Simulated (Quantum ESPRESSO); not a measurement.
# NiO: a ladder in the functional

How much do the magnetic results of NiO hang on the functional?

Calculated with Quantum ESPRESSO 7.5; LDA with U = 6 eV on Ni d (ortho-atomic projectors); plane waves with GBRV 1.5 LDA potentials, no spin-orbit coupling (settings of the first rung).

### 1. Starting point

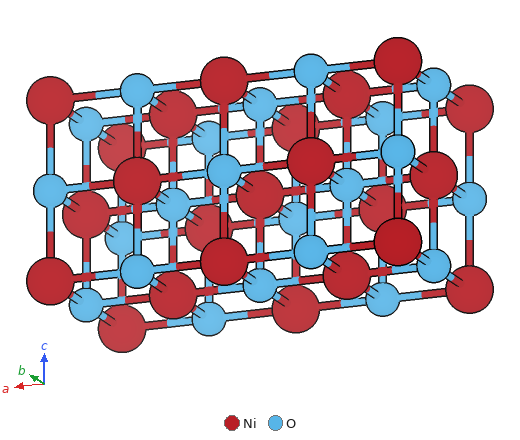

The cell as given, from a free direction (nickel red, oxygen blue). 2×1×1 cells are drawn. This picture shows the conventional cell, with its axes. Some periodic images of atoms are drawn too.

The cell comes from the Crystallography Open Database.

### 2. Rung 1, start ferro +

Input file pw.in:

```
&CONTROL
  calculation = 'scf'
  prefix = 'pwscf'
  outdir = './tmp'
  pseudo_dir = './pseudo'
  disk_io = 'nowf'
/
&SYSTEM
  ibrav = 0
  celldm(1) = 8
  nat = 2
  ntyp = 2
  ecutwfc = 40
  ecutrho = 280
  nbnd = 20
  occupations = 'smearing'
  smearing = 'fd'
  degauss = 0.00999582
  nspin = 2
  starting_magnetization(1) = 0.1111
  starting_magnetization(2) = 0
/
&ELECTRONS
  conv_thr = 4d-09
  electron_maxstep = 150
  mixing_beta = 0.3
/
ATOMIC_SPECIES
Ni     58.6934 ni_lda_v1.4.uspp.F.UPF
O      15.9990 o_lda_v1.2.uspp.F.UPF
CELL_PARAMETERS alat
   0.0000000000000    0.4927228531442    0.4927228531442
   0.4927228531442    0.0000000000000    0.4927228531442
   0.4927228531442    0.4927228531442    0.0000000000000
ATOMIC_POSITIONS crystal
Ni      0.0000000000    0.0000000000    0.0000000000
O       0.5000000000    0.5000000000    0.5000000000
K_POINTS automatic
8 8 8 0 0 0
HUBBARD {ortho-atomic}
U Ni-3d 6.0000
```

Launch:

```sh
OMP_NUM_THREADS=1 mpirun -n 2 pw.x -nk 2 -in pw.in > pw.out
```

What it wrote:

```text
Program PWSCF v.7.5 starts

     Message from routine setup:
     using ibrav=0 with symmetry is DISCOURAGED, use correct ibrav instead

     K-points division:     npool     =       2
     Subspace diagonalization in iterative solution of the eigenvalue problem:

     bravais-lattice index     =            0
     lattice parameter (alat)  =       8.0000  a.u.
     unit-cell volume          =     122.4921 (a.u.)^3
     number of atoms/cell      =            2
     number of atomic types    =            2
     number of electrons       =        24.00
     number of Kohn-Sham states=           20
     kinetic-energy cutoff     =      40.0000  Ry
     charge density cutoff     =     280.0000  Ry
     scf convergence threshold =      4.0E-09
     mixing beta               =       0.3000
     number of iterations used =            8  plain     mixing
     Exchange-correlation= SLA  PZ   NOGX NOGC
                           (   1   1   0   0   0   0   0)
     Hubbard projectors: ortho-atomic
     Hubbard parameters of DFT+U (Dudarev formulation) in eV:
     U(Ni-3d) =  6.0000

     Internal variables: lda_plus_u =T, lda_plus_u_kind = 0

     Internal variables: orbital_resolved =F, hub_pot_fix =F, apply_U = F

     celldm(1)=   8.000000  celldm(2)=   0.000000  celldm(3)=   0.000000
     celldm(4)=   0.000000  celldm(5)=   0.000000  celldm(6)=   0.000000

     crystal axes: (cart. coord. in units of alat)
               a(1) = (   0.000000   0.492723   0.492723 )
               a(2) = (   0.492723   0.000000   0.492723 )
               a(3) = (   0.492723   0.492723   0.000000 )

     reciprocal axes: (cart. coord. in units 2 pi/alat)
               b(1) = ( -1.014769  1.014769  1.014769 )
               b(2) = (  1.014769 -1.014769  1.014769 )
               b(3) = (  1.014769  1.014769 -1.014769 )

     PseudoPot. # 1 for Ni read from file:
     ni_lda_v1.4.uspp.F.UPF
     Pseudo is Ultrasoft + core correction, Zval = 18.0

     PseudoPot. # 2 for O  read from file:
     o_lda_v1.2.uspp.F.UPF
     Pseudo is Ultrasoft + core correction, Zval =  6.0

     atomic species   valence    mass     pseudopotential
     Ni               18.00    58.69340     Ni( 1.00)
     O                 6.00    15.99900     O ( 1.00)

     Starting magnetic structure
     atomic species   magnetization
     Ni              0.111
     O               0.000

     48 Sym. Ops., with inversion, found

   Cartesian axes

     site n.     atom                  positions (alat units)
         1        Ni     tau(   1) = (   0.0000000   0.0000000   0.0000000  )
         2        O      tau(   2) = (   0.4927229   0.4927229   0.4927229  )

     number of k points=    29  Fermi-Dirac smearing, width (Ry)=  0.0100
                       cart. coord. in units 2pi/alat
        k(    1) = (   0.0000000   0.0000000   0.0000000), wk =   0.0019531
        k(    2) = (   0.1268462   0.1268462  -0.1268462), wk =   0.0156250
        k(    3) = (   0.2536923   0.2536923  -0.2536923), wk =   0.0156250
        k(    4) = (   0.3805385   0.3805385  -0.3805385), wk =   0.0156250
        k(    5) = (  -0.5073846  -0.5073846   0.5073846), wk =   0.0078125
        [... 24 further k-points ...]

     Dense  grid:     9721 G-vectors     FFT dimensions: (  30,  30,  30)

     Smooth grid:     4279 G-vectors     FFT dimensions: (  24,  24,  24)

     Check: negative core charge=   -0.000015
     Generating pointlists ...
     new r_m :   0.2032 (alat units)  1.6260 (a.u.) for type    1
     new r_m :   0.2032 (alat units)  1.6260 (a.u.) for type    2

     Initial potential from superposition of free atoms

     starting charge      22.0000, renormalised to      24.0000

     STARTING HUBBARD OCCUPATIONS:

     =================== HUBBARD OCCUPATIONS ===================
     ------------------------ ATOM    1 ------------------------
     Tr[ns(  1)] (up, down, total) =   5.00000  3.00000  8.00000
     Atomic magnetic moment for atom   1 =   2.00000
     [... lines left out ...]
     Number of occupied Hubbard levels =    8.0000

     Atomic wfc used for Hubbard projectors are orthogonalized

     Starting wfcs are   17 randomized atomic wfcs +    3 random wfcs

     Self-consistent Calculation

     iteration #  1     ecut=    40.00 Ry     beta= 0.30
     Davidson diagonalization with overlap
     ethr =  1.00E-02,  avg # of iterations =  5.9

     =================== HUBBARD OCCUPATIONS ===================
     ------------------------ ATOM    1 ------------------------
     Tr[ns(  1)] (up, down, total) =   3.19810  0.79428  3.99238
     Atomic magnetic moment for atom   1 =   2.40382
     [... lines left out ...]
     Number of occupied Hubbard levels =    3.9924

     total energy              =    -367.28016977 Ry
     estimated scf accuracy    <      27.99396222 Ry

     total magnetization       =     2.65 Bohr mag/cell
     absolute magnetization    =     2.68 Bohr mag/cell

     iteration #  2     ecut=    40.00 Ry     beta= 0.30
     Davidson diagonalization with overlap
     ethr =  1.00E-02,  avg # of iterations =  3.2

     total energy              =    -373.71504571 Ry
     estimated scf accuracy    <      11.20808580 Ry

     total magnetization       =     0.17 Bohr mag/cell
     absolute magnetization    =     0.18 Bohr mag/cell

     [... further iterations left out ...]

     iteration # 11     ecut=    40.00 Ry     beta= 0.30
     Davidson diagonalization with overlap
     ethr =  2.82E-10,  avg # of iterations =  1.8

     total energy              =    -375.30309563 Ry
     estimated scf accuracy    <          5.7E-09 Ry

     total magnetization       =     2.00 Bohr mag/cell
     absolute magnetization    =     2.01 Bohr mag/cell

     iteration # 12     ecut=    40.00 Ry     beta= 0.30
     Davidson diagonalization with overlap
     ethr =  2.39E-11,  avg # of iterations =  1.8

     Magnetic moment per site  (integrated on atomic sphere of radius R)
     atom   1 (R=0.203)  charge= 15.6170  magn=  1.6990
     atom   2 (R=0.203)  charge=  5.6942  magn=  0.2397

     End of self-consistent calculation

     =================== HUBBARD OCCUPATIONS ===================
     ------------------------ ATOM    1 ------------------------
     Tr[ns(  1)] (up, down, total) =   4.97355  3.25459  8.22814
     Atomic magnetic moment for atom   1 =   1.71895
     [... lines left out ...]
     Number of occupied Hubbard levels =    8.2281

     [... lines left out ...]
     the Fermi energy is    14.1220 ev

!    total energy              =    -375.30309576 Ry
     estimated scf accuracy    <          1.7E-09 Ry
     smearing contrib. (-TS)   =      -0.00001985 Ry
     internal energy E=F+TS    =    -375.30307590 Ry

     The total energy is F=E-TS. E is the sum of the following terms:
     one-electron contribution =    -216.23324069 Ry
     hartree contribution      =     122.35817036 Ry
     xc contribution           =     -42.27228863 Ry
     ewald contribution        =    -239.22330751 Ry
     Hubbard energy            =       0.06759057 Ry

     total magnetization       =     2.00 Bohr mag/cell
     absolute magnetization    =     2.01 Bohr mag/cell

     convergence has been achieved in  12 iterations

=------------------------------------------------------------------------------=
   JOB DONE.
=------------------------------------------------------------------------------=
```

Run time: 19 s. Hardware: 2 MPI ranks of Intel Xeon Platinum 8175M at 2.50GHz (Skylake/Cascade Lake), shared host; peak memory 0.16 GiB.

Spin moment in the atom's sphere by atom:

| atom | spin moment in the atom's sphere (μB) |
| --- | --- |
| Ni1 | 1.70 |
| O2 | 0.24 |

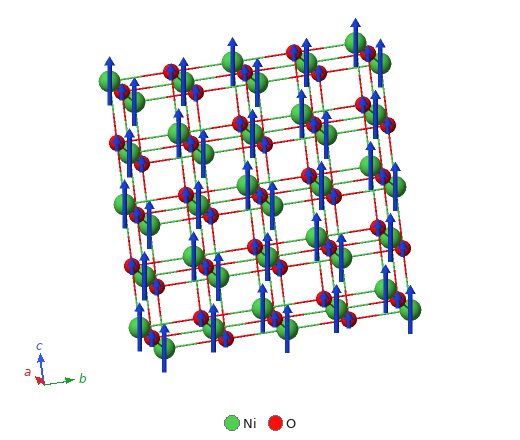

Spin moment in the atom's sphere as arrows, the longest 1.70 μB. Up and down stand for the sign. Arrows give size and sign along the axis of quantisation, drawn up and down the page. Each arrow also spans its atom, so small moments look longer than they are. 1×2×2 conventional cells are drawn. Some periodic images of atoms are drawn too.

Read from the output:

```yaml
magnetization: 2 μB
final_state: ferromagnetic
```

### 3. Rung 1, start antiferro q=(0,1/2,1/2) +-

The wavevector q is in fractions of the reciprocal vectors of the crystal's primitive cell, as the cells of these inputs are built from it; moments change sign between cells as cos(2π q·R).

Input file pw.in:

```
&CONTROL
  calculation = 'scf'
  prefix = 'pwscf'
  outdir = './tmp'
  pseudo_dir = './pseudo'
  disk_io = 'nowf'
/
&SYSTEM
  ibrav = 0
  celldm(1) = 8
  nat = 4
  ntyp = 3
  ecutwfc = 40
  ecutrho = 280
  nbnd = 33
  occupations = 'smearing'
  smearing = 'fd'
  degauss = 0.00999582
  nspin = 2
  starting_magnetization(1) = 0.1111
  starting_magnetization(2) = -0.1111
  starting_magnetization(3) = 0
/
&ELECTRONS
  conv_thr = 8d-09
  electron_maxstep = 150
  mixing_beta = 0.3
/
ATOMIC_SPECIES
Ni1    58.6934 ni_lda_v1.4.uspp.F.UPF
Ni2    58.6934 ni_lda_v1.4.uspp.F.UPF
O      15.9990 o_lda_v1.2.uspp.F.UPF
CELL_PARAMETERS alat
   0.0000000000000    0.4927228531442    0.4927228531442
   0.9854457062883    0.0000000000000    0.9854457062883
   0.9854457062883    0.4927228531442    0.4927228531442
ATOMIC_POSITIONS crystal
Ni1     0.0000000000    0.0000000000    0.0000000000
Ni2     0.0000000000    0.5000000000    0.0000000000
O       0.5000000000    0.0000000000    0.5000000000
O       0.5000000000    0.5000000000    0.5000000000
K_POINTS automatic
8 4 8 0 0 0
HUBBARD {ortho-atomic}
U Ni1-3d 6.0000
U Ni2-3d 6.0000
```

What it wrote:

```text
     [... lines left out ...]
Program PWSCF v.7.5 starts
     [... lines left out ...]
     number of atoms/cell      =            4
     [... lines left out ...]
     number of electrons       =        48.00
     number of Kohn-Sham states=           33
     kinetic-energy cutoff     =      40.0000  Ry
     charge density cutoff     =     280.0000  Ry
     scf convergence threshold =      8.0E-09
     [... lines left out ...]
     16 Sym. Ops., with inversion, found
     [... lines left out ...]
     number of k points=    39  Fermi-Dirac smearing, width (Ry)=  0.0100
     [... lines left out ...]
     iteration # 12     ecut=    40.00 Ry     beta= 0.30
     [... lines left out ...]
     Magnetic moment per site  (integrated on atomic sphere of radius R)
     atom   1 (R=0.203)  charge= 15.6125  magn=  1.7107
     atom   2 (R=0.203)  charge= 15.6125  magn= -1.7107
     atom   3 (R=0.203)  charge=  5.6967  magn= -0.0819
     atom   4 (R=0.203)  charge=  5.6967  magn=  0.0819
     [... lines left out ...]
     Tr[ns(  1)] (up, down, total) =   4.97322  3.24600  8.21922
     [... lines left out ...]
     Tr[ns(  2)] (up, down, total) =   3.24600  4.97322  8.21922
     [... lines left out ...]
     the Fermi energy is    14.2456 ev
!    total energy              =    -750.60359258 Ry
     estimated scf accuracy    <          5.3E-09 Ry
     smearing contrib. (-TS)   =      -0.00004066 Ry
     [... lines left out ...]
     total magnetization       =    -0.00 Bohr mag/cell
     absolute magnetization    =     3.79 Bohr mag/cell
     convergence has been achieved in  12 iterations
```

Elapsed: 88 s, on 2 MPI ranks; peak memory 0.26 GiB; 2.4 min of CPU time.

Spin moment in the atom's sphere by atom:

| atom | spin moment in the atom's sphere (μB) |
| --- | --- |
| Ni1 | 1.71 |
| Ni2 | -1.71 |
| O3 | -0.08 |
| O4 | 0.08 |

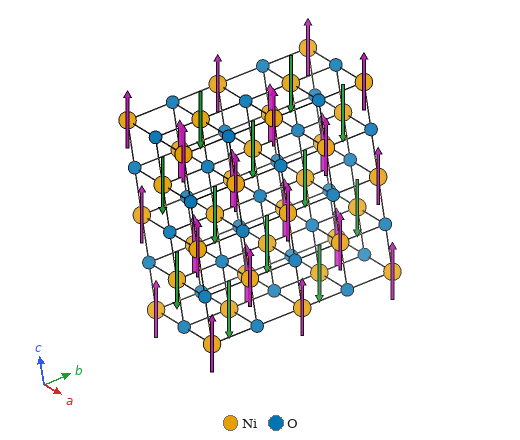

Spin moment in the atom's sphere as arrows, the longest 1.71 μB. Up and down stand for the sign. Arrows give size and sign along the axis of quantisation, drawn up and down the page. The two directions have two colours. 1×2×2 conventional cells are drawn. Some periodic images of atoms are drawn too.

Numbers from this step:

```yaml
magnetization: 0 μB
final_state: antiferromagnetic
```

### 4. Rung 2, start ferro +

Input file pw.in:

```
&CONTROL
  calculation = 'scf'
  prefix = 'pwscf'
  outdir = './tmp'
  pseudo_dir = './pseudo'
  disk_io = 'nowf'
/
&SYSTEM
  ibrav = 0
  celldm(1) = 8
  nat = 2
  ntyp = 2
  ecutwfc = 40
  ecutrho = 280
  nbnd = 20
  occupations = 'smearing'
  smearing = 'fd'
  degauss = 0.00999582
  nspin = 2
  starting_magnetization(1) = 0.1111
  starting_magnetization(2) = 0
/
&ELECTRONS
  conv_thr = 4d-09
  electron_maxstep = 150
  mixing_beta = 0.3
/
ATOMIC_SPECIES
Ni     58.6934 ni_pbesol_v1.4.uspp.F.UPF
O      15.9990 o_pbesol_v1.2.uspp.F.UPF
CELL_PARAMETERS alat
   0.0000000000000    0.4927228531442    0.4927228531442
   0.4927228531442    0.0000000000000    0.4927228531442
   0.4927228531442    0.4927228531442    0.0000000000000
ATOMIC_POSITIONS crystal
Ni      0.0000000000    0.0000000000    0.0000000000
O       0.5000000000    0.5000000000    0.5000000000
K_POINTS automatic
8 8 8 0 0 0
HUBBARD {ortho-atomic}
U Ni-3d 6.0000
```

What it wrote:

```text
     [... lines left out ...]
Program PWSCF v.7.5 starts
     [... lines left out ...]
     number of atoms/cell      =            2
     [... lines left out ...]
     number of electrons       =        24.00
     number of Kohn-Sham states=           20
     kinetic-energy cutoff     =      40.0000  Ry
     charge density cutoff     =     280.0000  Ry
     scf convergence threshold =      4.0E-09
     [... lines left out ...]
     48 Sym. Ops., with inversion, found
     [... lines left out ...]
     number of k points=    29  Fermi-Dirac smearing, width (Ry)=  0.0100
     [... lines left out ...]
     iteration # 13     ecut=    40.00 Ry     beta= 0.30
     [... lines left out ...]
     Magnetic moment per site  (integrated on atomic sphere of radius R)
     atom   1 (R=0.203)  charge= 15.6055  magn=  1.7218
     atom   2 (R=0.203)  charge=  5.7112  magn=  0.2179
     [... lines left out ...]
     Tr[ns(  1)] (up, down, total) =   4.97385  3.23060  8.20444
     [... lines left out ...]
     the Fermi energy is    14.5600 ev
!    total energy              =    -375.14975053 Ry
     estimated scf accuracy    <          8.7E-11 Ry
     smearing contrib. (-TS)   =      -0.00000607 Ry
     [... lines left out ...]
     total magnetization       =     2.00 Bohr mag/cell
     absolute magnetization    =     2.01 Bohr mag/cell
     convergence has been achieved in  13 iterations
```

The job ended after 18 s (2 MPI ranks; peak memory 0.16 GiB).

This step gave:

| Property | Result |
| --- | --- |
| magnetization | 2 μB |
| final state | ferromagnetic |
| largest moment | 1.722 μB |

### 5. Rung 2, start antiferro q=(0,1/2,1/2) +-

Input file pw.in:

```
&CONTROL
  calculation = 'scf'
  prefix = 'pwscf'
  outdir = './tmp'
  pseudo_dir = './pseudo'
  disk_io = 'nowf'
/
&SYSTEM
  ibrav = 0
  celldm(1) = 8
  nat = 4
  ntyp = 3
  ecutwfc = 40
  ecutrho = 280
  nbnd = 33
  occupations = 'smearing'
  smearing = 'fd'
  degauss = 0.00999582
  nspin = 2
  starting_magnetization(1) = 0.1111
  starting_magnetization(2) = -0.1111
  starting_magnetization(3) = 0
/
&ELECTRONS
  conv_thr = 8d-09
  electron_maxstep = 150
  mixing_beta = 0.3
/
ATOMIC_SPECIES
Ni1    58.6934 ni_pbesol_v1.4.uspp.F.UPF
Ni2    58.6934 ni_pbesol_v1.4.uspp.F.UPF
O      15.9990 o_pbesol_v1.2.uspp.F.UPF
CELL_PARAMETERS alat
   0.0000000000000    0.4927228531442    0.4927228531442
   0.9854457062883    0.0000000000000    0.9854457062883
   0.9854457062883    0.4927228531442    0.4927228531442
ATOMIC_POSITIONS crystal
Ni1     0.0000000000    0.0000000000    0.0000000000
Ni2     0.0000000000    0.5000000000    0.0000000000
O       0.5000000000    0.0000000000    0.5000000000
O       0.5000000000    0.5000000000    0.5000000000
K_POINTS automatic
8 4 8 0 0 0
HUBBARD {ortho-atomic}
U Ni1-3d 6.0000
U Ni2-3d 6.0000
```

What it wrote:

```text
     [... lines left out ...]
Program PWSCF v.7.5 starts
     [... lines left out ...]
     number of atoms/cell      =            4
     [... lines left out ...]
     number of electrons       =        48.00
     number of Kohn-Sham states=           33
     kinetic-energy cutoff     =      40.0000  Ry
     charge density cutoff     =     280.0000  Ry
     scf convergence threshold =      8.0E-09
     [... lines left out ...]
     16 Sym. Ops., with inversion, found
     [... lines left out ...]
     number of k points=    39  Fermi-Dirac smearing, width (Ry)=  0.0100
     [... lines left out ...]
     iteration # 14     ecut=    40.00 Ry     beta= 0.30
     [... lines left out ...]
     Magnetic moment per site  (integrated on atomic sphere of radius R)
     atom   1 (R=0.203)  charge= 15.6019  magn=  1.7313
     atom   2 (R=0.203)  charge= 15.6019  magn= -1.7313
     atom   3 (R=0.203)  charge=  5.7131  magn= -0.0742
     atom   4 (R=0.203)  charge=  5.7131  magn=  0.0742
     [... lines left out ...]
     Tr[ns(  1)] (up, down, total) =   4.97355  3.22385  8.19740
     [... lines left out ...]
     Tr[ns(  2)] (up, down, total) =   3.22385  4.97355  8.19740
     [... lines left out ...]
     the Fermi energy is    14.6746 ev
!    total energy              =    -750.29756926 Ry
     estimated scf accuracy    <          1.2E-09 Ry
     smearing contrib. (-TS)   =      -0.00001161 Ry
     [... lines left out ...]
     total magnetization       =     0.00 Bohr mag/cell
     absolute magnetization    =     3.82 Bohr mag/cell
     convergence has been achieved in  14 iterations
```

Wall time 93 s (2 MPI ranks); peak memory 0.26 GiB.

Numbers from this step:

```
magnetization  : 0 μB
final state    : antiferromagnetic
largest moment : 1.731 μB
```

### 6. Rung 3, start ferro +

Input file pw.in:

```
&CONTROL
  calculation = 'scf'
  prefix = 'pwscf'
  outdir = './tmp'
  pseudo_dir = './pseudo'
  disk_io = 'nowf'
/
&SYSTEM
  ibrav = 0
  celldm(1) = 8
  nat = 2
  ntyp = 2
  ecutwfc = 40
  ecutrho = 280
  nbnd = 20
  occupations = 'smearing'
  smearing = 'fd'
  degauss = 0.00999582
  nspin = 2
  starting_magnetization(1) = 0.1111
  starting_magnetization(2) = 0
/
&ELECTRONS
  conv_thr = 4d-09
  electron_maxstep = 150
  mixing_beta = 0.3
/
ATOMIC_SPECIES
Ni     58.6934 ni_pbe_v1.4.uspp.F.UPF
O      15.9990 o_pbe_v1.2.uspp.F.UPF
CELL_PARAMETERS alat
   0.0000000000000    0.4927228531442    0.4927228531442
   0.4927228531442    0.0000000000000    0.4927228531442
   0.4927228531442    0.4927228531442    0.0000000000000
ATOMIC_POSITIONS crystal
Ni      0.0000000000    0.0000000000    0.0000000000
O       0.5000000000    0.5000000000    0.5000000000
K_POINTS automatic
8 8 8 0 0 0
HUBBARD {ortho-atomic}
U Ni-3d 6.0000
```

What it wrote:

```text
     [... lines left out ...]
Program PWSCF v.7.5 starts
     [... lines left out ...]
     number of atoms/cell      =            2
     [... lines left out ...]
     number of electrons       =        24.00
     number of Kohn-Sham states=           20
     kinetic-energy cutoff     =      40.0000  Ry
     charge density cutoff     =     280.0000  Ry
     scf convergence threshold =      4.0E-09
     [... lines left out ...]
     48 Sym. Ops., with inversion, found
     [... lines left out ...]
     number of k points=    29  Fermi-Dirac smearing, width (Ry)=  0.0100
     [... lines left out ...]
     iteration # 13     ecut=    40.00 Ry     beta= 0.30
     [... lines left out ...]
     Magnetic moment per site  (integrated on atomic sphere of radius R)
     atom   1 (R=0.203)  charge= 15.6077  magn=  1.7295
     atom   2 (R=0.203)  charge=  5.7392  magn=  0.2096
     [... lines left out ...]
     Tr[ns(  1)] (up, down, total) =   4.97593  3.22437  8.20030
     [... lines left out ...]
     the Fermi energy is    14.7918 ev
!    total energy              =    -375.41717990 Ry
     estimated scf accuracy    <          1.8E-10 Ry
     smearing contrib. (-TS)   =      -0.00000357 Ry
     [... lines left out ...]
     total magnetization       =     2.00 Bohr mag/cell
     absolute magnetization    =     2.01 Bohr mag/cell
     convergence has been achieved in  13 iterations
```

The job ended after 17 s (2 MPI ranks; peak memory 0.16 GiB).

This step gave:

| Property | Result |
| --- | --- |
| magnetization | 2 μB |
| final state | ferromagnetic |
| largest moment | 1.729 μB |

(Part 1 of 3 ends here.)

[Logs and program files are shortened in this print: banners, set-up blocks, solver, clock and traceback lines can be left out without a mark of their own.]

[Logs are printed without paths, hosts, clocks, repeated set-up lines and the standing remarks that a program may print on its own settings, such as how far it seeks lower states.]

[Hosts, paths, dates, database ids (printed as entryN), source tags and the programs' standing remarks are cut or masked in the printed files.]

[Where a cell is said to come from a database of computed structures, the database is the Materials Project.]
